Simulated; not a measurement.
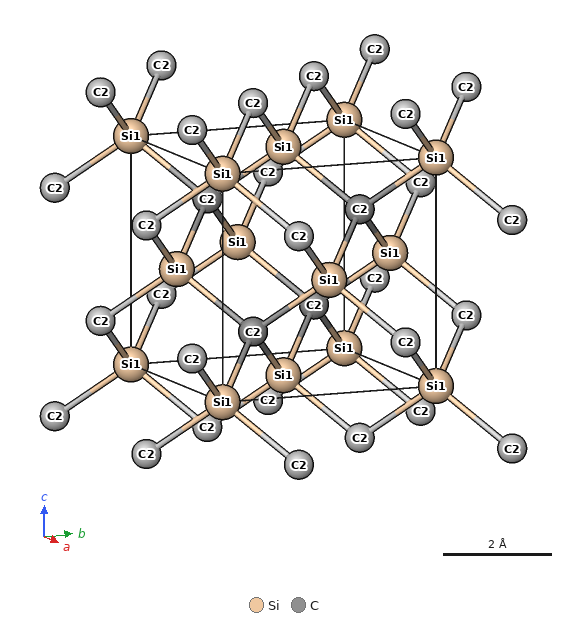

*The structure as given in the input (ball-and-stick view of the cell 4 times as large as that of the calculation, set on its symmetry axes, seen slightly off an axis; neighbours outside the cell are drawn fainter; atoms are numbered from 1 in the order of the input). An atom can appear more than once, as a periodic image.*

# SiC: geometry relaxation (part 1 of 2)

System: SiC (F-43m, 2 atoms in the cell).
Method: DFT, PBE, PAW with the program's default frozen-core files, scalar-relativistic, no spin polarisation.

The structure was built on a prototype by a generator; it need not be a known phase. It belongs to a series of runs on one base structure; here: bulk cell relaxed. Figures and captions count atoms from 1; the log counts them from 0 in places.

The input:
```yaml
crystal:
  lattice:
    - [0.0, 2.1616189057, 2.1616189057]
    - [2.1616189057, 0.0, 2.1616189057]
    - [2.1616189057, 2.1616189057, 0.0]
  atoms:
    - { symbol: Si, position: [0.0, 0.0, 0.0] }
    - { symbol: C, position: [0.25, 0.25, 0.25] }
kpoints:
  mp_grid: { grid: [13, 13, 13] }
scf:
  occupations: { method: fermi_dirac, width: 0.02 }
hamiltonian:
  xc: pbe
  pseudopotentials: { kind: paw }
output:
  forces: true
  stress: true
relax:
  f_tol: 0.005
  max_steps: 40
  cell: {}
```

Hardware: 2 threads of Intel Xeon @ 2.50GHz (Skylake/Cascade Lake), 12 GiB of memory available, shared host.

Command:
```bash
dft run input.yaml --threads 2 --pin off --max-ram 4096MiB --backend cpu --events-out ev --progress --plain --runs-dir out
```

The program's output:
```
Engine: dft, x86_64-unknown-linux-gnu
Pseudopotentials: kind: paw
Pseudopotential: Si, paw, valence charge 4, recommended cutoff 420 eV (normal), Si.paw
Pseudopotential: C, paw, valence charge 4, recommended cutoff 420 eV (normal), C.paw
Functional definition: PBE
  parameter kappa = 0.804
  parameter beta = 0.06672455060314922
  exchange = pbe_x(kappa = kappa, mu = beta*pi^2/3)
  correlation = pbe_c(beta = beta)
Crystal: 2 atoms, lattice volume = 20.201 Å³
Basis set: ecut = 420 eV, 411 PW (Γ), exchange–correlation on 48×48×48 points (8 copies of the dense FFT grid, shifted against one another)
Bands: 8, of which v1, the nominal top of the filled ones, is band 4 counted from 1 (3 counted from 0)
Symmetry: 24 space group operations
Space group: F-43m (ITA 216), of the structure as read, at distance tolerance 2.7e-5 Å
k-points: 84 of 2197 (time reversal used)
Non-local potential: Si, projectors of the file, l = 0: 2, l = 1: 2, l = 2: 2
Non-local potential: C, projectors of the file, l = 0: 2, l = 1: 2, l = 2: 1
PAW form: soft (Blöchl's): semilocal exchange-correlation on the pseudo side does not see the compensation charge
PAW one-centre angular grid: Si, 110 points (default); XC on 64 Gauss nodes
PAW one-centre angular grid: C, 110 points (default); XC on 64 Gauss nodes
Initial density: superposition of atomic densities (neutral atoms: chi_scale 0, normalization atom), corrected by the library's trained network
Initial wavefunctions: pseudopotential atomic-orbital guess
Functional: x = pbe(κ = 0.804, μ = 0.2195149727645171), c = pbe(β = 0.06672455060314922)
SCF iter   1: F=—  HF=-887.138525 eV  |F-HF|=—  |Δ(HF+E_count)|=         —  Δρ=2.08e-3  dr2=8.30e-4  ethr=1.77e-3  ⟨swp⟩=6.1  Hψ=5662  notcnv=0
preconditioner: auto → none  [insulator: Δε(μ)=1.388 eV  Ē_g=14.262 eV  σ=0.020 eV  W_gap=1.00  n_scr=0 (ndim 8)  ℏωp=23.4 eV  f_vac=0.000  D(μ)=0.00/eV (n_scr^D=0)  ε∞_Penn≈3.7]
SCF iter   2: F=—  HF=-887.138566 eV  |F-HF|=—  |Δ(HF+E_count)|=   4.16e-5  Δρ=7.81e-4  dr2=6.93e-5  ethr=1.04e-5  ⟨swp⟩=2.4  Hψ=1883  notcnv=0
SCF iter   3: F=—  HF=-887.138586 eV  |F-HF|=—  |Δ(HF+E_count)|=   1.97e-5  Δρ=3.55e-4  dr2=5.92e-6  ethr=8.67e-7  ⟨swp⟩=2.7  Hψ=1000  notcnv=0
SCF iter   4: F=—  HF=-887.138611 eV  |F-HF|=—  |Δ(HF+E_count)|=   2.50e-5  Δρ=4.14e-5  dr2=2.95e-7  ethr=7.40e-8  ⟨swp⟩=2.1  Hψ=992  notcnv=0
iter 5 did not close the SCF: its close was put off for the readings that it lacked (scf_convergence_deferred on its scf_iter line)
SCF iter   5: F=-887.138611 eV  HF=-887.138611 eV  |F-HF|=1.51e-9  |Δ(HF+E_count)|=   1.25e-7  Δρ=2.84e-6  dr2=6.59e-10  ethr=3.69e-9  ⟨swp⟩=2.2  Hψ=973  notcnv=0
SCF iter   6: F=-887.138611 eV  HF=-887.138611 eV  |F-HF|=3.56e-11  |Δ(HF+E_count)|=   1.99e-9  Δρ=3.45e-7  dr2=9.17e-12  ethr=8.24e-12  ⟨swp⟩=1.5  Hψ=2022  notcnv=0
SCF 1 converged in 6 iterations: F = -887.138611 eV  dr2 = 9.17e-12
  greatest PAW one-centre occupation: 0.648 electrons in one spin orbital (limit 2), on the C atom at site 1 (counted from 0), in its partial waves of l = 0
relax step   1: F+E_penalty+E_count = -887.13861133 eV  Δ(F+E_penalty+E_count) = +0.000e0 eV  max|allowed force component| = 4.811e-16 eV/Å  Δτ_max = 0.0000 Å  P = +8.940 GPa  Ω = 20.201 Å³  (6 SCF iters, dr2 threshold 1.00e-7 eV, accepted)
Crystal: 2 atoms, lattice volume = 20.607 Å³
Initial density: handed on by an earlier stage of this run
Initial wavefunctions: those handed on with the density
iter 1 solved again at ethr=8.38e-5 eV; its pass at ethr=3.10e-3 eV (dr2=6.71e-3 eV) is discarded
SCF iter   1: F=—  HF=-887.156403 eV  |F-HF|=—  |Δ(HF+E_count)|=         —  Δρ=5.10e-3  dr2=6.59e-3  ethr=8.38e-5  ⟨swp⟩=1.0  Hψ=5918  notcnv=0
preconditioner: auto → none  [insulator: Δε(μ)=1.364 eV  Ē_g=14.064 eV  σ=0.020 eV  W_gap=1.00  n_scr=0 (ndim 8)  ℏωp=23.1 eV  f_vac=0.000  D(μ)=0.00/eV (n_scr^D=0)  ε∞_Penn≈3.7]
SCF iter   2: F=—  HF=-887.154452 eV  |F-HF|=—  |Δ(HF+E_count)|=   1.95e-3  Δρ=1.26e-3  dr2=2.75e-4  ethr=8.24e-5  ⟨swp⟩=2.4  Hψ=1297  notcnv=0
SCF iter   3: F=—  HF=-887.154371 eV  |F-HF|=—  |Δ(HF+E_count)|=   8.18e-5  Δρ=3.81e-4  dr2=2.65e-5  ethr=3.44e-6  ⟨swp⟩=2.5  Hψ=965  notcnv=0
SCF iter   4: F=—  HF=-887.154372 eV  |F-HF|=—  |Δ(HF+E_count)|=   1.27e-6  Δρ=4.92e-5  dr2=3.28e-7  ethr=3.32e-7  ⟨swp⟩=2.0  Hψ=1008  notcnv=0
SCF iter   5: F=-887.154372 eV  HF=-887.154372 eV  |F-HF|=1.48e-9  |Δ(HF+E_count)|=   2.62e-7  Δρ=3.07e-6  dr2=1.24e-9  ethr=2.50e-9  ⟨swp⟩=4.0  Hψ=2017  notcnv=0
SCF 2 converged in 5 iterations: F = -887.154372 eV  dr2 = 1.24e-9
  greatest PAW one-centre occupation: 0.646 electrons in one spin orbital (limit 2), on the C atom at site 1 (counted from 0), in its partial waves of l = 0
relax step   2: F+E_penalty+E_count = -887.15437208 eV  Δ(F+E_penalty+E_count) = -1.576e-2 eV  max|allowed force component| = 9.252e-17 eV/Å  Δτ_max = 0.0000 Å  P = +4.138 GPa  Ω = 20.607 Å³  energy of the carried Pulay correction = -7.250e-4 eV  (5 SCF iters, dr2 threshold 2.00e-7 eV, accepted)
Crystal: 2 atoms, lattice volume = 20.970 Å³
iter 1 solved again at ethr=6.34e-5 eV; its pass at ethr=3.10e-3 eV (dr2=5.08e-3 eV) is discarded
SCF iter   1: F=—  HF=-887.160127 eV  |F-HF|=—  |Δ(HF+E_count)|=         —  Δρ=4.38e-3  dr2=5.00e-3  ethr=6.34e-5  ⟨swp⟩=1.0  Hψ=5867  notcnv=0
preconditioner: auto → none  [insulator: Δε(μ)=1.387 eV  Ē_g=13.907 eV  σ=0.020 eV  W_gap=1.00  n_scr=0 (ndim 8)  ℏωp=22.9 eV  f_vac=0.000  D(μ)=0.00/eV (n_scr^D=0)  ε∞_Penn≈3.7]
SCF iter   2: F=—  HF=-887.158666 eV  |F-HF|=—  |Δ(HF+E_count)|=   1.46e-3  Δρ=1.13e-3  dr2=2.27e-4  ethr=6.24e-5  ⟨swp⟩=2.3  Hψ=1296  notcnv=0
SCF iter   3: F=—  HF=-887.158599 eV  |F-HF|=—  |Δ(HF+E_count)|=   6.72e-5  Δρ=3.33e-4  dr2=2.09e-5  ethr=2.84e-6  ⟨swp⟩=2.5  Hψ=971  notcnv=0
SCF iter   4: F=—  HF=-887.158600 eV  |F-HF|=—  |Δ(HF+E_count)|=   8.61e-7  Δρ=4.31e-5  dr2=2.52e-7  ethr=2.62e-7  ⟨swp⟩=2.0  Hψ=1008  notcnv=0
SCF iter   5: F=-887.158600 eV  HF=-887.158600 eV  |F-HF|=1.21e-9  |Δ(HF+E_count)|=   2.09e-7  Δρ=2.51e-6  dr2=7.84e-10  ethr=2.50e-9  ⟨swp⟩=4.0  Hψ=2017  notcnv=0
SCF 3 converged in 5 iterations: F = -887.158600 eV  dr2 = 7.84e-10
  greatest PAW one-centre occupation: 0.644 electrons in one spin orbital (limit 2), on the C atom at site 1 (counted from 0), in its partial waves of l = 0
relax step   3: F+E_penalty+E_count = -887.15859994 eV  Δ(F+E_penalty+E_count) = -4.228e-3 eV  max|allowed force component| = 1.665e-16 eV/Å  Δτ_max = 0.0000 Å  P = +0.205 GPa  Ω = 20.970 Å³  energy of the carried Pulay correction = -1.361e-3 eV  (5 SCF iters, dr2 threshold 2.00e-7 eV, accepted)
Crystal: 2 atoms, lattice volume = 20.990 Å³
iter 1 solved again at ethr=1.72e-7 eV; its pass at ethr=3.10e-3 eV (dr2=1.38e-5 eV) is discarded
SCF iter   1: F=—  HF=-887.158582 eV  |F-HF|=—  |Δ(HF+E_count)|=         —  Δρ=2.28e-4  dr2=1.35e-5  ethr=1.72e-7  ⟨swp⟩=1.0  Hψ=5618  notcnv=0
preconditioner: auto → none  [insulator: Δε(μ)=1.439 eV  Ē_g=13.915 eV  σ=0.020 eV  W_gap=1.00  n_scr=0 (ndim 8)  ℏωp=22.9 eV  f_vac=0.000  D(μ)=0.00/eV (n_scr^D=0)  ε∞_Penn≈3.7]
SCF iter   2: F=—  HF=-887.158579 eV  |F-HF|=—  |Δ(HF+E_count)|=   2.34e-6  Δρ=5.97e-5  dr2=6.42e-7  ethr=1.69e-7  ⟨swp⟩=2.4  Hψ=969  notcnv=0
SCF iter   3: F=-887.158579 eV  HF=-887.158579 eV  |F-HF|=4.99e-9  |Δ(HF+E_count)|=   1.82e-7  Δρ=1.78e-5  dr2=6.02e-8  ethr=1.32e-9  ⟨swp⟩=4.1  Hψ=2025  notcnv=0
SCF 4 converged in 3 iterations: F = -887.158579 eV  dr2 = 6.02e-8
  greatest PAW one-centre occupation: 0.643 electrons in one spin orbital (limit 2), on the C atom at site 1 (counted from 0), in its partial waves of l = 0
relax step   4: F+E_penalty+E_count = -887.15857911 eV  Δ(F+E_penalty+E_count) = +2.082e-5 eV  max|allowed force component| = 1.966e-16 eV/Å  Δτ_max = 0.0000 Å  P = +0.006 GPa  Ω = 20.990 Å³  energy of the carried Pulay correction = -1.395e-3 eV  (3 SCF iters, dr2 threshold 1.05e-7 eV, accepted)
Initial wavefunctions: pseudopotential atomic-orbital guess (no wavefunctions were taken with the density)
iter 1 solved again at ethr=9.51e-8 eV; its pass at ethr=3.10e-3 eV (dr2=7.61e-6 eV) is discarded
SCF iter   1: F=—  HF=-887.160255 eV  |F-HF|=—  |Δ(HF+E_count)|=         —  Δρ=1.84e-4  dr2=1.19e-6  ethr=9.51e-8  ⟨swp⟩=3.0  Hψ=7546  notcnv=0
preconditioner: auto → none  [insulator: Δε(μ)=1.441 eV  Ē_g=13.916 eV  σ=0.020 eV  W_gap=1.00  n_scr=0 (ndim 8)  ℏωp=22.9 eV  f_vac=0.000  D(μ)=0.00/eV (n_scr^D=0)  ε∞_Penn≈3.7]
SCF iter   2: F=—  HF=-887.160260 eV  |F-HF|=—  |Δ(HF+E_count)|=   4.41e-6  Δρ=8.98e-5  dr2=2.61e-7  ethr=1.49e-8  ⟨swp⟩=2.2  Hψ=996  notcnv=0
SCF iter   3: F=—  HF=-887.160260 eV  |F-HF|=—  |Δ(HF+E_count)|=   6.87e-7  Δρ=2.60e-5  dr2=4.09e-8  ethr=3.26e-9  ⟨swp⟩=2.1  Hψ=1011  notcnv=0
SCF iter   4: F=—  HF=-887.160260 eV  |F-HF|=—  |Δ(HF+E_count)|=   4.44e-8  Δρ=2.01e-6  dr2=1.85e-10  ethr=5.12e-10  ⟨swp⟩=2.1  Hψ=962  notcnv=0
SCF iter   5: F=-887.160260 eV  HF=-887.160260 eV  |F-HF|=6.82e-13  |Δ(HF+E_count)|=  4.24e-10  Δρ=1.26e-7  dr2=1.76e-12  ethr=1.00e-12  ⟨swp⟩=5.6  Hψ=2431  notcnv=0
SCF 5 converged in 5 iterations: F = -887.160260 eV  dr2 = 1.76e-12
relax step   5: F+E_penalty+E_count = -887.16026033 eV  Δ(F+E_penalty+E_count) = -1.681e-3 eV  max|allowed force component| = 1.503e-16 eV/Å  Δτ_max = 0.0000 Å  P = +0.136 GPa  Ω = 20.990 Å³  stress off target by 1.36e-1 GPa  SCF on the basis re-selected at this cell (its energy is not comparable with the rows above)  (5 SCF iters)
basis re-selected at this cell: Δ(F+E_penalty+E_count) = -1.681e-3 eV, ΔP = +0.130 GPa vs the last step (what re-selecting the basis moved, of the pressure what is left beyond the Pulay correction that the steps carried, after the strain that the cell walked since its last selection, with what the two solves' SCF thresholds leave and, on support functions, any second-order correction that the steps lacked; it is no measure of the basis error at this ecutwfc). This SCF's stress stands 1.36e-1 GPa from its target on what of the cell is left free (relax.cell.stress_tol is 5.00e-2 GPa) and its largest allowed force component is 1.50e-16 eV/Å (relax.f_tol is 5.00e-3 eV/Å): not within both, so this SCF does not close the relaxation
Crystal: 2 atoms, lattice volume = 21.003 Å³
iter 1 solved again at ethr=7.95e-8 eV; its pass at ethr=3.10e-3 eV (dr2=6.36e-6 eV) is discarded
```

Cost: the run behind this (2 atoms in its input) took 10 s (wall time) on 2 threads of Intel Xeon Platinum 8259CL (Skylake/Cascade Lake). The machine was shared, so the time is rough. The program was a development build.
